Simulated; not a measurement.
**C5H14OSi (SMILES CCO[Si](C)(C)C): density, localisation and related maps**

The calculation's input:

```
crystal:
  periodic: [false, false, false]
  atoms:
    - {symbol: C, position_ang: [0.874888, -2.721209, -1.256028]}
    - {symbol: C, position_ang: [0.645814, -1.700890, -0.167712]}
    - {symbol: O, position_ang: [0.060105, -0.546648, -0.723066]}
    - {symbol: Si, position_ang: [-0.316980, 0.814335, 0.139215]}
    - {symbol: C, position_ang: [-1.063750, 1.982154, -1.103000]}
    - {symbol: C, position_ang: [-1.540062, 0.402190, 1.493677]}
    - {symbol: C, position_ang: [1.228230, 1.543733, 0.901287]}
    - {symbol: H, position_ang: [1.327772, -3.626711, -0.844610]}
    - {symbol: H, position_ang: [-0.070641, -2.990551, -1.731001]}
    - {symbol: H, position_ang: [1.539262, -2.317998, -2.022972]}
    - {symbol: H, position_ang: [1.600492, -1.449676, 0.315476]}
    - {symbol: H, position_ang: [-0.007574, -2.122808, 0.608721]}
    - {symbol: H, position_ang: [-1.349669, 2.926442, -0.631905]}
    - {symbol: H, position_ang: [-1.956756, 1.546542, -1.557686]}
    - {symbol: H, position_ang: [-0.353176, 2.204332, -1.902814]}
    - {symbol: H, position_ang: [-1.835208, 1.305557, 2.035103]}
    - {symbol: H, position_ang: [-1.117074, -0.292868, 2.224132]}
    - {symbol: H, position_ang: [-2.444952, -0.051645, 1.081191]}
    - {symbol: H, position_ang: [0.996056, 2.472492, 1.430277]}
    - {symbol: H, position_ang: [1.973661, 1.772043, 0.135054]}
    - {symbol: H, position_ang: [1.685161, 0.861983, 1.623761]}
basis:
  gaussian: {orbitals: def2-TZVPP}
hamiltonian: {xc: pbe0, dispersion: d4}
output: {orbitals: {seedname: orbitals}}
```

Run with:

```sh
dft run in.yaml --threads 2 --pin off --events-out ev --progress --plain --max-ram 32768MiB --backend cuda --devices 0, --max-vram 18GiB
```

Geometry: PBE0-D4/def2-TZVP.

Computed with an electronic-structure code, RKS PBE0-D4/def2-TZVPP.

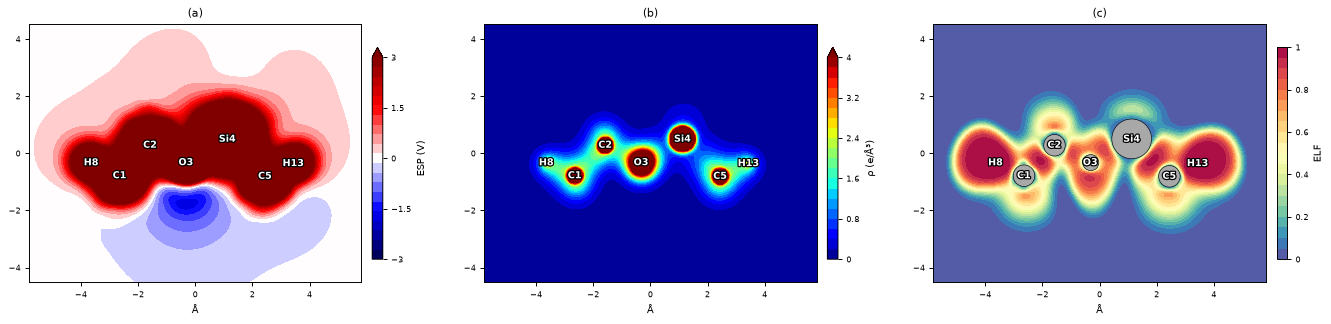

Figure 1. (a) electrostatic potential; (b) electron density; (c) electron localisation function on the plane of atoms O3, Si4 and C5. Grey discs cover the atomic cores in the ELF map.

> Describe what can be read from this map.

- Atoms in the plane: C, O, Si and H.
- C–O (1.41 Å): the density is about 2 e/Å³ at the midpoint, with its minimum of 1.8 e/Å³ about 0.5 Å from C; the ELF peaks at about 0.85 between the atoms: a shared but strongly polarised pair.
- C–C (1.51 Å): ρ is about 1.7 e/Å³ halfway; the ELF peaks at about 0.95 between the atoms: a shared electron pair.
- Si–O (1.65 Å): ρ at the midpoint is about 1.1 e/Å³; the ELF peaks at about 0.85 between the atoms: a polar covalent bond.
- C–Si (1.86 Å): ρ at the midpoint is about 1 e/Å³; the ELF peaks at about 0.95 between the atoms (a covalent bond).
- C–H (1.09 Å): ρ at the midpoint is about 2 e/Å³; the ELF climbs to about 1 towards the hydrogen, as it does in any bond to H; a covalent bond by its length.
- The ELF also peaks beside O3, away from the bonds: lone-pair regions.
- In this plane, outside the dense part of the molecule, the potential is most negative (−1.8 V) near O3.

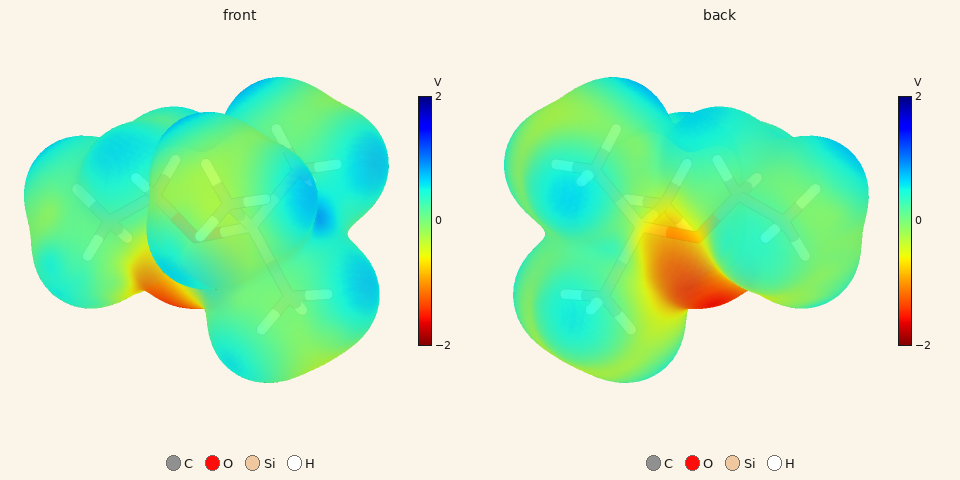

Figure 2. The molecular electrostatic potential painted on the density surface at 0.002 e/bohr³, seen from the front and from behind; red is negative and blue positive.

> Describe the electrostatic potential map.

The most negative region (about −1.5 V) lies over O3, the most positive (about +0.7 V) over the H and Si atoms. O3 is a likely acceptor of a hydrogen bond.

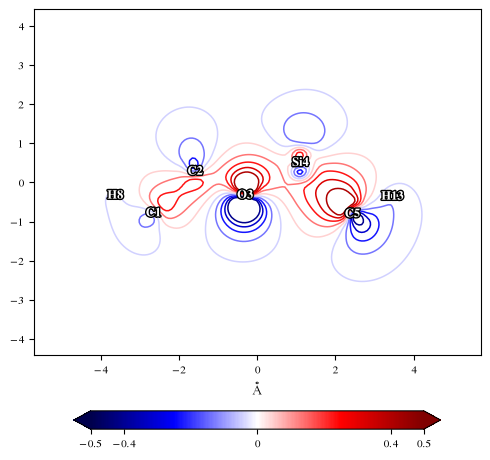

Figure 3. The HOMO−1 on the plane of atoms O3, Si4 and C5 (values in Å⁻³ᐟ²; the overall sign is arbitrary).

> What is the character of this orbital?

Its weight (Hirshfeld) is mainly on O3 (about 25 %), C5 (about 20 %), Si4 (about 15 %), C6 (about 10 %) and C7 (about 10 %). Its energy is −8.11 eV.

Cost: the PBE0-D4/def2-TZVPP single point behind this (21 atoms in its input) took 7 s of wall time on one NVIDIA H100 GPU, with 2 threads of AMD EPYC 7R13. The host and GPU were shared with other jobs. The program was a development build.
